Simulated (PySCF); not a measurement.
# Spin–spin coupling calculation of C$_{4}$H$_{8}$O$_{2}$

The run: spin–spin coupling calculation of C$_{4}$H$_{8}$O$_{2}$, SMILES CCC(=O)OC. Method and program: B3LYP/6-31G* H:pcJ-1 indirect spin-spin coupling, non-relativistic, gas phase (PySCF 2.14.0).

The geometry comes from this level: GFN2-xTB.

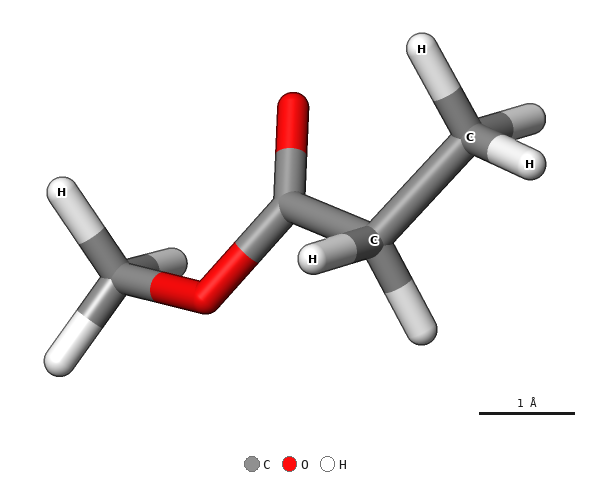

The structure (stick view, seen at a tilt).

The input
```
{"job": {"xc": "B3LYP", "basis": {"default": "6-31G*", "H": "pcJ-1"}, "nuclei": ["H", "F", "P", "Si", "B"], "kind": "j"}, "charge": 0, "multiplicity": 1}
C     -2.224934     0.420262    -0.340113
C     -1.068149    -0.552323    -0.161938
C      0.243789     0.166465     0.053832
O      0.401223     1.356573     0.083441
O      1.243375    -0.715670     0.213280
C      2.536242    -0.165715     0.425768
H     -2.046408     1.063887    -1.197273
H     -3.154447    -0.121807    -0.493022
H     -2.324706     1.051619     0.538718
H     -1.234210    -1.205923     0.696864
H     -0.955957    -1.192090    -1.039741
H      3.212900    -1.009869     0.529092
H      2.543863     0.445999     1.330099
H      2.826739     0.458119    -0.421849
```

The first line tells a small driver script what to run in PySCF; the rest is the geometry in Å.

Run as:
```bash
OMP_NUM_THREADS=1 python <driver script> task.json out
```

What the program printed
```
coarse grid: 11480 points
cycle   1  E = -307.5877496046  dE =  7.841e-01  |g| = 9.387e-01  |ddm| = 3.176e+00
cycle   2  E = -307.1823602695  dE =  4.054e-01  |g| = 1.723e+00  |ddm| = 1.972e+00
cycle   3  E = -307.7418115273  dE = -5.595e-01  |g| = 3.147e-01  |ddm| = 1.468e+00
cycle   4  E = -307.7608635816  dE = -1.905e-02  |g| = 8.936e-02  |ddm| = 2.882e-01
cycle   5  E = -307.7621202213  dE = -1.257e-03  |g| = 2.931e-02  |ddm| = 6.879e-02
cycle   6  E = -307.7623152252  dE = -1.950e-04  |g| = 5.470e-03  |ddm| = 2.593e-02
cycle   7  E = -307.7623218241  dE = -6.599e-06  |g| = 1.302e-03  |ddm| = 5.228e-03
final grid: 110224 points
cycle   8  E = -307.7116076739  dE = -3.031e-05  |g| = 7.294e-03  |ddm| = 2.054e-02
cycle   9  E = -307.7115954070  dE =  1.227e-05  |g| = 1.055e-02  |ddm| = 1.335e-02
cycle  10  E = -307.7116195599  dE = -2.415e-05  |g| = 2.242e-03  |ddm| = 8.705e-03
cycle  11  E = -307.7116205140  dE = -9.540e-07  |g| = 3.009e-04  |ddm| = 1.654e-03
cycle  12  E = -307.7116205269  dE = -1.295e-08  |g| = 1.563e-04  |ddm| = 3.242e-04
cycle  13  E = -307.7116205314  dE = -4.501e-09  |g| = 2.808e-05  |ddm| = 1.156e-04
cycle  14  E = -307.7116205316  dE = -1.622e-10  |g| = 6.093e-06  |ddm| = 2.596e-05
```

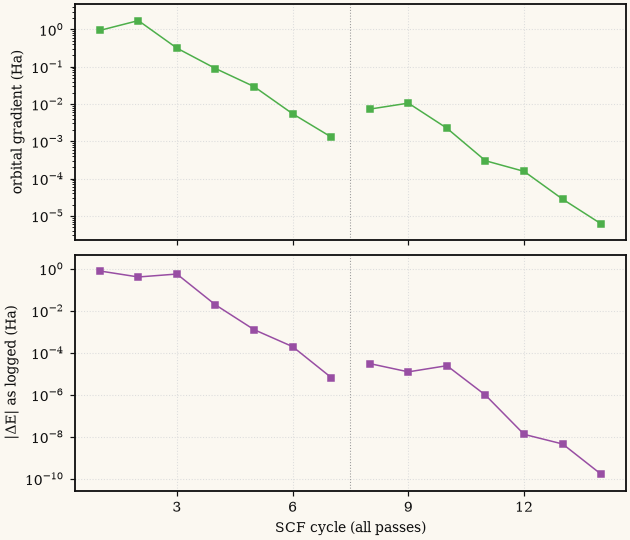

Convergence of the self-consistent field: orbital gradient and size of the energy change against the SCF cycle. The dotted line marks the change from a coarse to the final integration grid. The first 7 cycles use a coarse grid, the final grid takes over at cycle 8, and the field converges after 14 cycles in all.

```
converged SCF energy = -307.7116205316

Indirect spin-spin couplings (Hz)
  i      j    bonds     total        FC       PSO       DSO        SD
  6 H    7 H    2    -13.575   -13.032     2.196    -2.740         -
  6 H    8 H    2    -14.562   -14.125     2.039    -2.476         -
  6 H    9 H    3     14.937    15.829     1.929    -2.822         -
  6 H   10 H    3      4.043     4.142     0.349    -0.448         -
  6 H   11 H    6     -0.300     0.014     0.679    -0.993         -
  6 H   12 H    6     -0.259     0.006     0.571    -0.836         -
  7 H    8 H    2    -13.564   -13.020     2.197    -2.741         -
  7 H    9 H    3      3.662     3.782     0.390    -0.510         -
  7 H   10 H    3      3.659     3.779     0.391    -0.511         -
  7 H   11 H    6     -0.174     0.117     0.676    -0.967         -
  7 H   12 H    6     -0.343    -0.047     0.672    -0.968         -
  7 H   13 H    6     -0.343    -0.046     0.673    -0.970         -
  8 H    9 H    3      4.016     4.117     0.351    -0.452         -
  8 H   10 H    3     14.932    15.825     1.929    -2.822         -
  8 H   11 H    6     -0.300     0.014     0.678    -0.992         -
  8 H   13 H    6     -0.259     0.006     0.571    -0.836         -
  9 H   10 H    2    -19.066   -18.877     1.809    -1.998         -
  9 H   11 H    5     -0.253     0.016     0.614    -0.883         -
  9 H   12 H    5      0.339     0.578     0.453    -0.691         -
  9 H   13 H    5      0.172     0.637     0.995    -1.460         -
 10 H   11 H    5     -0.255     0.014     0.614    -0.884         -
 10 H   12 H    5      0.186     0.651     0.995    -1.460         -
 10 H   13 H    5      0.342     0.580     0.453    -0.692         -
 11 H   12 H    2    -10.917   -10.262     2.062    -2.718         -
 11 H   13 H    2    -10.934   -10.279     2.061    -2.716         -
 12 H   13 H    2    -12.837   -12.354     1.861    -2.345         -
```

Results in brief

| quantity | value |
| --- | --- |
| outcome | converged |
| total energy | −307.711621 hartree |
| HOMO | −7.39 eV |
| LUMO | 0.47 eV |
| dipole moment | 1.69 D |
| hardware | 1 CPU thread, shared host |
| wall time | 14 s |
| peak memory | 0.78 GiB |

Hardware used: one thread of Intel Xeon Platinum 8488C. The machine was shared with other jobs.
